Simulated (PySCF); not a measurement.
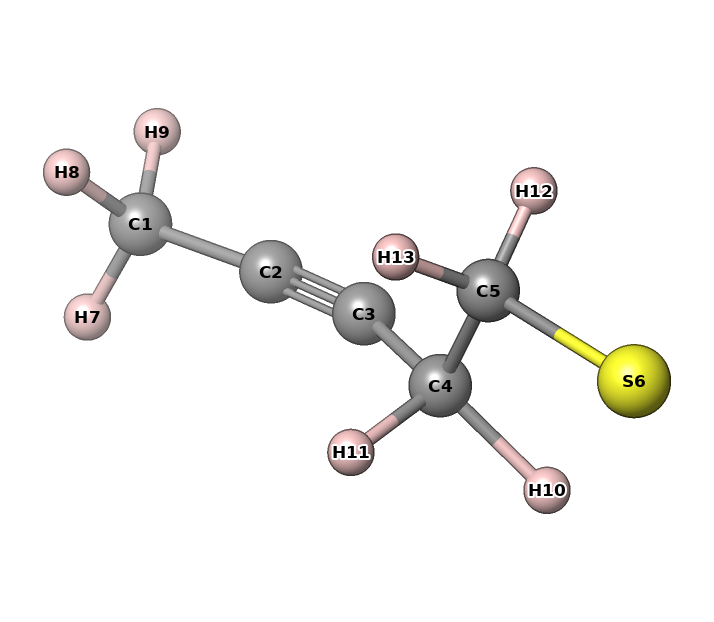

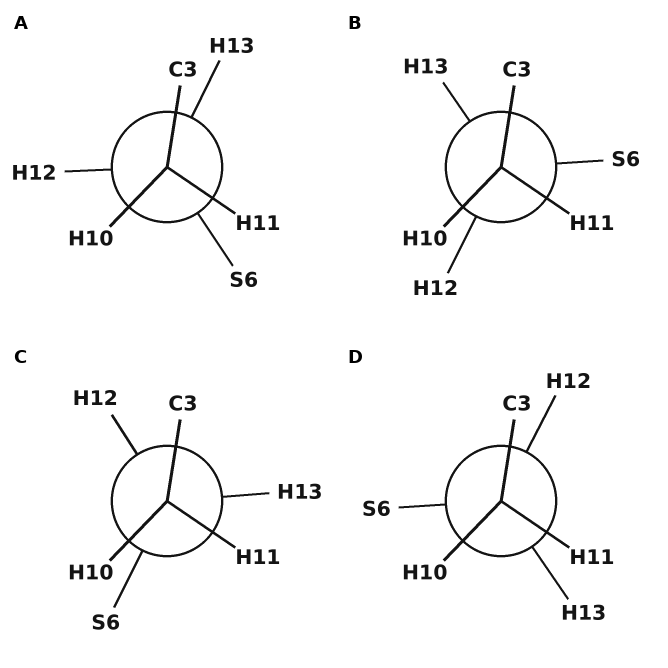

Depth is shown by fading: the farther an atom, the more it takes the colour of the background. Bonds that would overlap in a projection are set slightly apart. State: charge −1, singlet. Geometry: a distorted geometry made from a computed GFN2-xTB structure, not a minimum.

Question: Which Newman projection shows the view along C4–C5, with C4 in front?

Answer: C. The torsion angle C3–C4–C5–S6 is −163°, antiperiplanar (anti).

Run time: the PBE0/pcSseg-1 NMR shielding run behind this (13 atoms in its input) took 19 s on one thread of Arm Neoverse V1, with a peak memory of 0.69 GiB. The host was shared with other jobs.
